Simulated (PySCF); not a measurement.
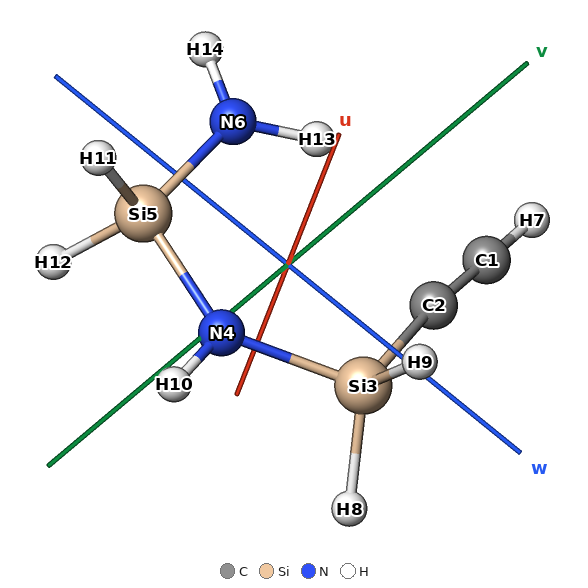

The lines u, v and w are the principal axes of the g tensor. State: charge +1, doublet. The geometry was computed by an optimisation with GFN2-xTB. No frequency run is at hand to confirm it as a minimum. Level of theory: UKS B3LYP, pcH-1 on C H N Si, non-relativistic, mean-field spin-orbit, GIAO (PySCF 2.14.0).

Question. Along which axis does g lie farthest from the free-electron value?

Answer. Along v (nearly parallel to the Si5–N6 bond): the shift is 3448 ppm.

Give the principal values and shifts.

```
axis        g  shift (ppm)
   u  2.00228          −37
   v  2.00577         3448
   w  2.00452         2201
```

The geometry is semi-empirical. Around Si such bond lengths and angles can be off by a tenth of an ångström or more and by several degrees, and values that hang on the shape move with them.

Time and hardware: the PySCF run behind this (14 atoms in its input) took 79 s (wall time) on one thread of Arm Neoverse V2, with a peak memory of 0.95 GiB. The host was shared, so the time is rough.
